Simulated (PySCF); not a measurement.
## Electronic structure of C₃H₈NOSi₂ (SMILES O=CN[SiH]1C[SiH]C1) (doublet) in real space

```yaml
atoms:
  - { symbol: O, position_ang: [1.3432, 1.3171, 0.8793] }
  - { symbol: C, position_ang: [2.0120, 0.8013, 0.0153] }
  - { symbol: N, position_ang: [1.5688, -0.1304, -0.8346] }
  - { symbol: Si, position_ang: [-0.1045, -0.7032, -0.7405] }
  - { symbol: C, position_ang: [-1.2825, 0.7908, -0.6644] }
  - { symbol: Si, position_ang: [-1.3752, 0.6019, 1.2663] }
  - { symbol: C, position_ang: [-0.5271, -1.1334, 1.0657] }
  - { symbol: H, position_ang: [3.0748, 1.0786, -0.1325] }
  - { symbol: H, position_ang: [2.2194, -0.4872, -1.5124] }
  - { symbol: H, position_ang: [-0.1405, -1.6894, -1.8229] }
  - { symbol: H, position_ang: [-2.2410, 0.6271, -1.1522] }
  - { symbol: H, position_ang: [-0.8842, 1.7274, -1.0429] }
  - { symbol: H, position_ang: [-2.7628, 0.5063, 1.7646] }
  - { symbol: H, position_ang: [0.3196, -1.3379, 1.7139] }
  - { symbol: H, position_ang: [-1.2244, -1.9610, 1.1755] }
```

Geometry: GFN2-xTB.

All numbers below come from PySCF, UKS B3LYP, pcH-1 on C H N O Si, non-relativistic, mean-field spin-orbit, GIAO.

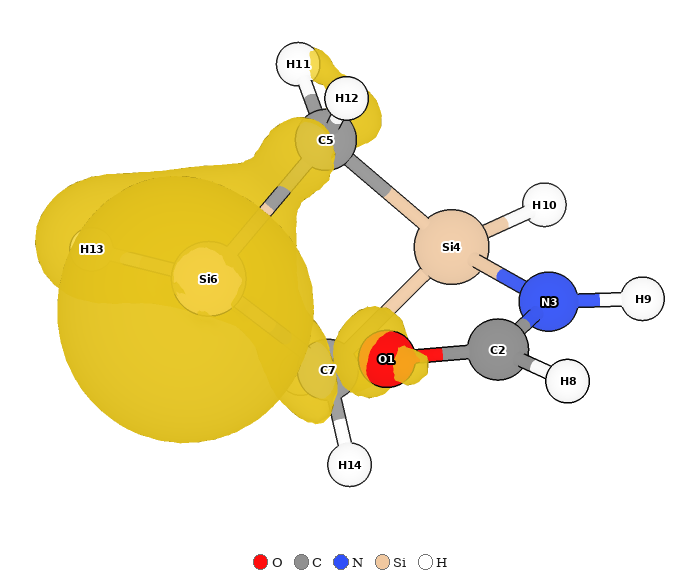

Figure 1. Isosurface of the spin density (α minus β) at +0.015 e/Å³ (yellow), seen at a tilt.

Which atoms carry the spin?

The unpaired spin (1 electron) lies mostly on Si6 (about 0.8) and H13 (about 0.1), in electrons by Hirshfeld's partition.

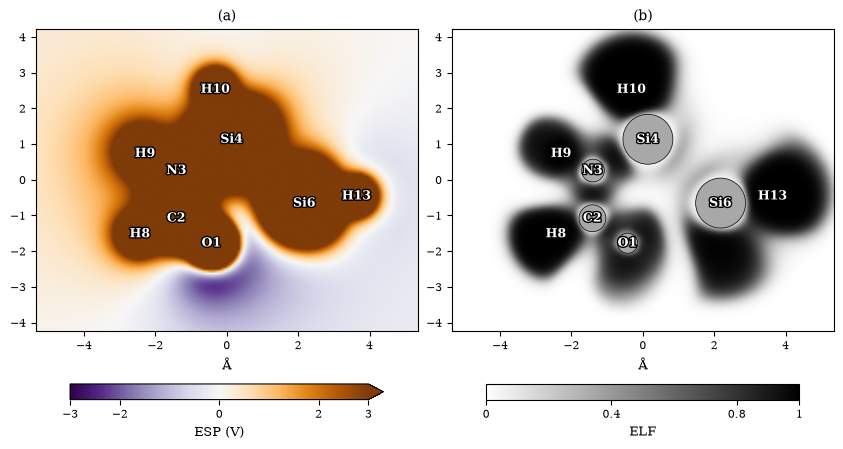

Figure 2. (a) molecular electrostatic potential; (b) electron localisation function on the plane of atoms C2, N3 and Si4. Grey discs cover the atomic cores in the ELF map.

What do the fields say about this system?

The plane passes through O, C, N, Si and H nuclei. C–O (1.21 Å): the ELF peaks at about 0.85 between the atoms; a short, multiple covalent bond. C–N (1.34 Å): the ELF peaks at about 0.90 between the atoms: localised, covalent bonding. Si–N (1.77 Å): the ELF peaks at about 0.95 between the atoms (a shared but strongly polarised pair). N–H (1.00 Å): the ELF climbs to about 1 towards the hydrogen, as it does in any bond to H (an ordinary covalent bond to hydrogen). C–H (1.11 Å): the ELF climbs to about 1 towards the hydrogen (a covalent bond by its length). The ELF also peaks beside O1 and Si6, away from the bonds: non-bonding electrons, paired or unpaired. In this plane, outside the dense part of the molecule, the potential is most negative (−2.3 V) near O1.

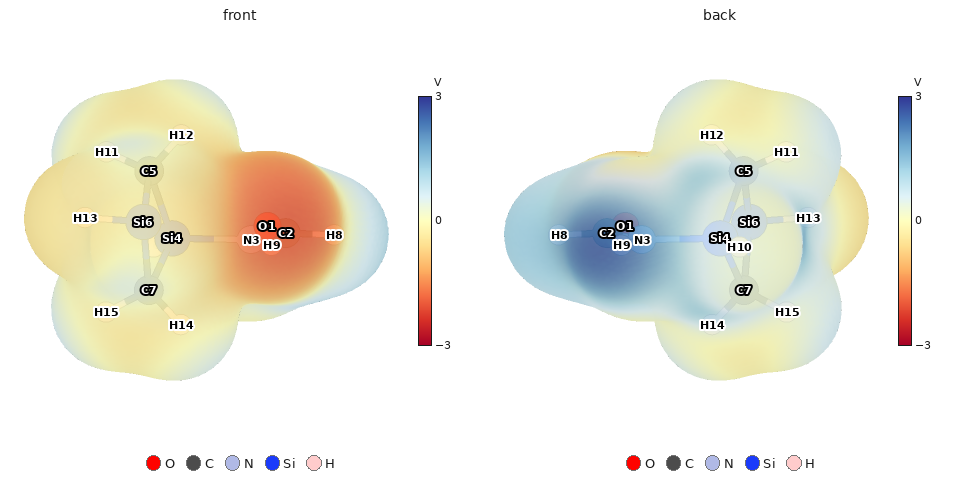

Figure 3. The molecular electrostatic potential painted on the density surface at 0.002 e/bohr³, seen from the front and from behind; the colour scale runs from red (negative) to blue (positive).

Which sites attract a positive test charge, and which a negative one?

A positive charge is drawn to the negative regions and a negative charge to the positive ones. The most negative region (about −1.8 V, or −42 kcal/mol for a unit charge) lies over O1, the most positive (about +2.4 V, or +55 kcal/mol for a unit charge) over H9. O1 is a likely acceptor of a hydrogen bond.

The PySCF run behind this (15 atoms in its input) needed 91 s (wall time) on one thread of Arm Neoverse V2, with a peak memory of 0.97 GiB. The host was shared, so the time is rough.
